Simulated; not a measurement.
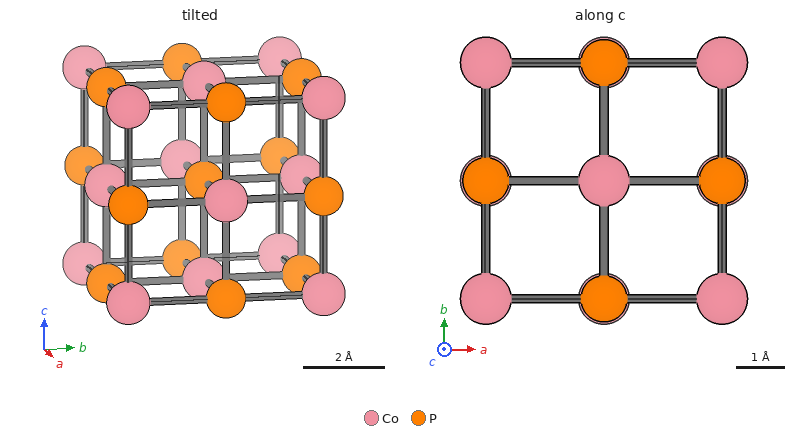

Figure: ball-and-stick view slightly off an axis and along the c axis. The frame is the conventional unit cell; atoms at its boundary are shown with their periodic copies. Cell: a = 4.95 Å, b = 4.95 Å, c = 4.95 Å, α = 90.00°, β = 90.00°, γ = 90.00°.

Shown is a generated cell, made by putting these elements into a known structure type (the compound may or may not exist in this form), as it stood before any relaxation. It was run through an electronic-structure code as a DFT input.

Describe the arrangement of the atoms.

Answer. The solid is CoP. Space group Fm-3m (No. 225), lattice face-centred cubic. The structure is of the kind named rock salt (NaCl type). Content of the cell: 4 Co, 4 P (Z = 4). The coordination shell of Co holds six P in an octahedral arrangement at about 2.5 Å. The neighbours of P are six Co in an octahedral arrangement at about 2.5 Å. The bonds build a three-dimensional framework.

Theory: DFT, PAW plane waves, PBE. Numerical settings: plane-wave cutoff 420 eV, k-points about 0.35 Å⁻¹ apart, Fermi-Dirac smearing of 0.011 eV, collinear spins.

Which atoms carry magnetic moments in this run, and how do they order?

Answer. The state reached is ferromagnetic. Sizes: Co 0.7 μB; net moment 1.4 μB in the run's cell of 4 atoms.

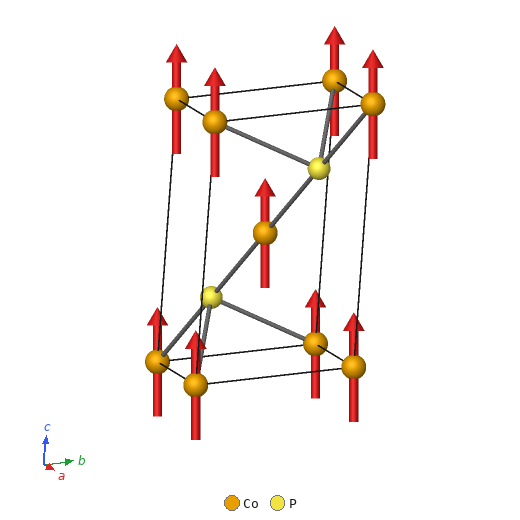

Site moments above 0.25 μB as arrows, small induced ones on non-metal atoms left out (red along the largest or up, blue against, purple across). The run's cell of 4 atoms is drawn in a reduced setting, so axes and origin can differ from the first picture.

How large a gap does the method give, if there is one?

Answer. A metal: bands cross the Fermi level.

What are the atomic charges by Bader's partition?

Answer. Co +0.40 e; P -0.40 e.

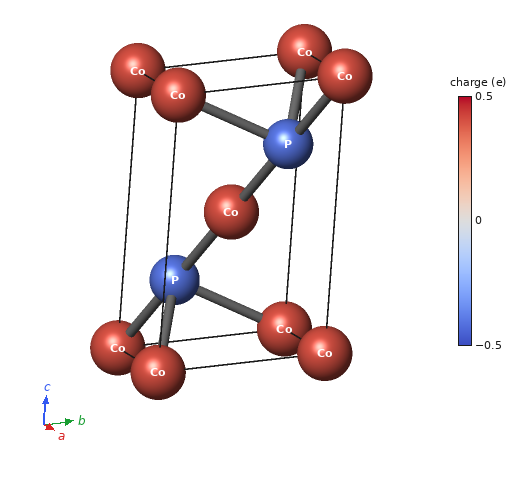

The atoms coloured by those charges. The run's cell of 4 atoms is drawn in a reduced setting, so axes and origin can differ from the first picture.

Are forces and stress small enough to call this relaxed?

Answer. No. All forces vanish to within 0.01 eV/Å. The pressure is -20.9 GPa, so the cell would contract.

Time and hardware: the run behind this (4 atoms in its input) needed 44 s on one thread (processor not recorded). The program was a development build.
